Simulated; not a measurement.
The calculation's input:

```
crystal:
  periodic: [false, false, false]
  atoms:
    - {symbol: Si, position_ang: [-0.683546, 0.028070, -0.688103]}
    - {symbol: S, position_ang: [-0.583979, -0.051601, 1.853676]}
    - {symbol: C, position_ang: [-1.710934, -1.445417, 2.145708]}
    - {symbol: C, position_ang: [-1.677814, 1.347615, 2.232731]}
    - {symbol: H, position_ang: [-2.609870, -1.319938, 1.513206]}
    - {symbol: H, position_ang: [-1.969561, -1.507128, 3.219929]}
    - {symbol: H, position_ang: [-1.168811, -2.353046, 1.825662]}
    - {symbol: H, position_ang: [-2.578888, 1.283281, 1.594118]}
    - {symbol: H, position_ang: [-1.935986, 1.348226, 3.308835]}
    - {symbol: H, position_ang: [-1.114020, 2.260364, 1.969791]}
    - {symbol: F, position_ang: [-0.515766, 0.076852, -2.335899]}
    - {symbol: S, position_ang: [1.858545, -0.001632, -0.570597]}
    - {symbol: C, position_ang: [2.216172, 1.424603, -1.636418]}
    - {symbol: C, position_ang: [2.187954, -1.368608, -1.719870]}
    - {symbol: H, position_ang: [1.585921, 1.362948, -2.543542]}
    - {symbol: H, position_ang: [3.293958, 1.452540, -1.885902]}
    - {symbol: H, position_ang: [1.929567, 2.321333, -1.058621]}
    - {symbol: H, position_ang: [1.559457, -1.240348, -2.621222]}
    - {symbol: H, position_ang: [3.265064, -1.403135, -1.971450]}
    - {symbol: H, position_ang: [1.883285, -2.292329, -1.196394]}
    - {symbol: F, position_ang: [-2.333172, 0.040658, -0.532070]}
    - {symbol: F, position_ang: [-0.431654, 1.658444, -0.401370]}
    - {symbol: F, position_ang: [-0.465931, -1.621740, -0.502186]}
basis:
  gaussian: {orbitals: def2-TZVP, initial_orbitals: start.molden}
hamiltonian: {xc: pbe0, dispersion: d4}
scf: {omitted_lower_state_checks: [starts]}
output: {orbitals: {seedname: orbitals}}
```

Run with:

```sh
dft run in.yaml --threads 4 --pin off --events-out ev --progress --plain --max-ram 6963MiB
```

Geometry: PBE-D4/def2-SVP.

These are results of RKS PBE0-D4/def2-TZVP, not measurements.

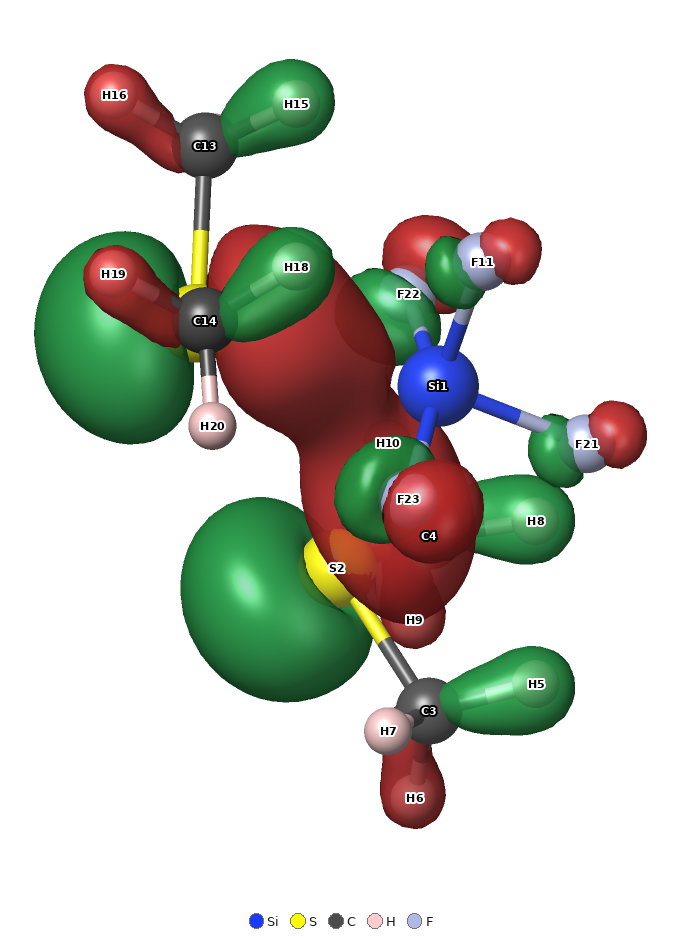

SiF4···C2H6S···C2H6S (cis-Si(SMe2)2F4). The HOMO−1 at ±0.1 Å⁻³ᐟ² (green and red are the two phases), seen at an oblique angle.

Describe this orbital and give its energy.

Answer. By Hirshfeld shares it lies mainly on S12 (about 30 %), S2 (about 30 %) and Si1 (about 5 %). Its energy is −7.78 eV.

Run time: the PBE0-D4/def2-TZVP single point behind this (23 atoms in its input) needed 18 s on 4 threads of Arm Neoverse V2. The host was shared with other jobs. The program was a development build.
